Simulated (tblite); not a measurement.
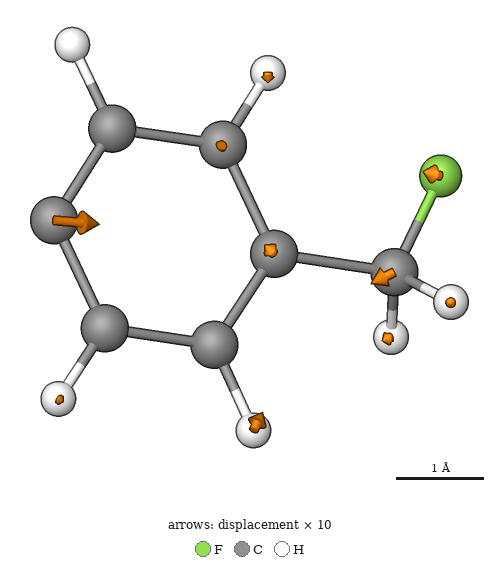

A relaxation of C7H6F (multiplicity 2). The starting structure is drawn; orange arrows show the displacements, 10 times their true length. The two geometries are superimposed by the best rigid fit.

A ball-and-stick model, seen at a tilt.

All numbers below come from GFN2-xTB geometry optimisation, gas phase (tblite 0.8.0). 

Atoms of which element are displaced furthest, and by how much?

Carbon: up to 0.060 Å, against 0.028 Å for hydrogen.

Describe the change and its energy.

A C atom moves most after the best rigid fit: 0.060 Å. Largest moves by element: C 0.060 Å, H 0.028 Å, F 0.026 Å. Near-neighbour distances that change, for instance: C–C 1.388 → 1.365 Å, C–C 1.402 → 1.386 Å, C–H 1.081 → 1.097 Å, C–H 1.096 → 1.081 Å. Among the angles between lasting bonds that change: C–C–C 120.4° → 124.9°, C–C–H 119.7° → 122.2°, C–C–C 119.7° → 117.4°. The energy falls by 0.089 eV in 13 geometry steps.

The GFN2-xTB geometry optimisation behind this (14 atoms in its input) took 0.08 s of wall time on one thread of Arm Neoverse V1, with a peak memory of 0.17 GiB. The host was shared with other jobs.
